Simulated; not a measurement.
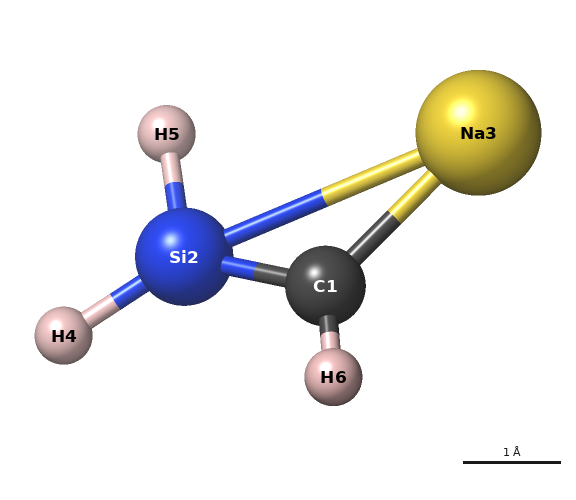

The atoms are numbered. The computed structure is the end point of a PBE0-D4/def2-TZVP optimisation. No frequency run is at hand to confirm it as a minimum.

What are the angles Si2–C1–Na3, Si2–C1–H6, Na3–C1–H6, C1–Si2–Na3, C1–Si2–H4, C1–Si2–H5, Na3–Si2–H4, Na3–Si2–H5, H4–Si2–H5, C1–Na3–Si2?

```
     angle  degrees
Si2–C1–Na3    116.7
 Si2–C1–H6    117.1
 Na3–C1–H6    126.2
C1–Si2–Na3     36.6
 C1–Si2–H4    131.1
 C1–Si2–H5    120.1
Na3–Si2–H4    167.6
Na3–Si2–H5     83.5
 H4–Si2–H5    108.9
C1–Na3–Si2     26.8
```

Cost: the PBE0-D4/def2-TZVP run behind this (6 atoms in its input) needed 19 s of wall time on 2 threads of Arm Neoverse V1. The host was shared, and the program was a development build.
